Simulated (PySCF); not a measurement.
# CH$_{6}$Cl$_{3}$P$_{3}$Si$_{2}$: what the fields show

Input

```
{"job": {"kind": "nmr", "xc": "PBE0", "basis": "pcSseg-1"}, "charge": 0, "multiplicity": 1}
P     -2.881702    -1.231431     1.024701
Si    -1.680455    -0.031747    -0.454314
P      0.088451    -1.152886    -1.366174
Si     1.122452     0.711316    -0.648762
C      2.638962     0.325092     0.485348
Cl     3.324842     1.846772     1.064684
Cl     2.170500    -0.663653     1.878451
Cl     3.852907    -0.546597    -0.456656
P     -0.547900     1.725613     0.464189
H     -3.892481    -0.288171     1.091699
H     -3.527940    -1.957048     0.038910
H     -2.381056     0.550461    -1.612567
H      0.359419    -1.897114    -0.229767
H      1.651274     1.523933    -1.743258
H     -0.301688     1.093448     1.671810
```

Launched as:

```sh
OMP_NUM_THREADS=1 python probes_run.py task.json out
```

Geometry: GFN2-xTB.

Computed with PySCF 2.14.0, PBE0/pcSseg-1, SCF density, gas phase, non-relativistic.

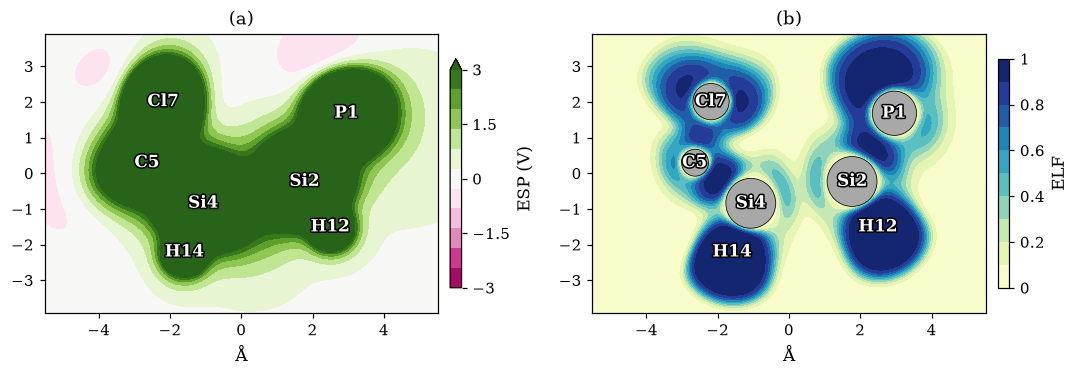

Figure 1. (a) electrostatic potential; (b) ELF on the plane of atoms C5, Si4 and H14. Grey discs cover the atomic cores in the ELF map.

> What does the map show?

The plane passes through P, Si, C, Cl and H nuclei.
C–Cl (1.77 Å): the ELF peaks at about 0.90 between the atoms (a shared electron pair).
C–Si (1.93 Å): the ELF peaks at about 1 between the atoms; a shared electron pair.
Si–P (2.25 Å): the ELF peaks at about 0.95 between the atoms: localised, covalent bonding.
Si–H (1.46 Å): the ELF climbs to about 1 towards the hydrogen, as it does in any bond to H.
The ELF also peaks beside Cl7 and P1, away from the bonds: lone-pair regions.
In this plane, outside the dense part of the molecule, the potential is most negative (−0.6 V) near P1.

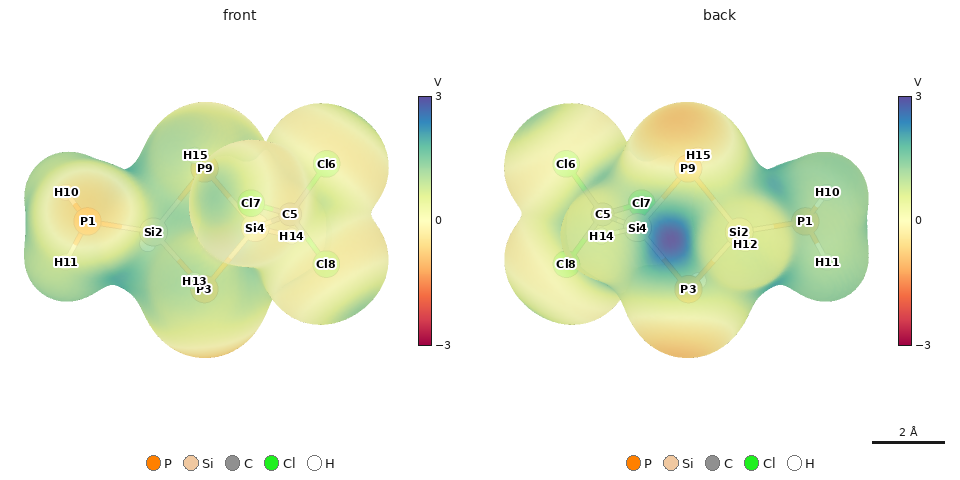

Figure 2. The molecular electrostatic potential painted on the density surface at 0.004 e/bohr³, seen from the front and from behind; red is negative and blue positive.

> Which sites attract a positive test charge, and which a negative one?

A positive charge is drawn to the negative regions and a negative charge to the positive ones. The most negative region (about −0.8 V) lies over P3 and P9, the most positive (about +2.6 V) over Si2 and Si4. Cl6 shows a σ-hole: about +1.2 V at the tip opposite its bond, against about −0.1 V on its flanks. Cl7 shows a σ-hole: about +1.3 V at the tip opposite its bond, against about +0.2 V on its flanks. Cl8 shows a σ-hole: about +1.3 V at the tip opposite its bond, against about −0.1 V on its flanks.

> How polar is the molecule by this calculation?

Its dipole moment is 2.16 D.

Time and hardware: the PBE0/pcSseg-1 NMR shielding run behind this (15 atoms in its input) needed 2.2 min of wall time on one thread of Arm Neoverse N1, with a peak memory of 1.1 GiB. The host was shared with other jobs, which can slow a run.
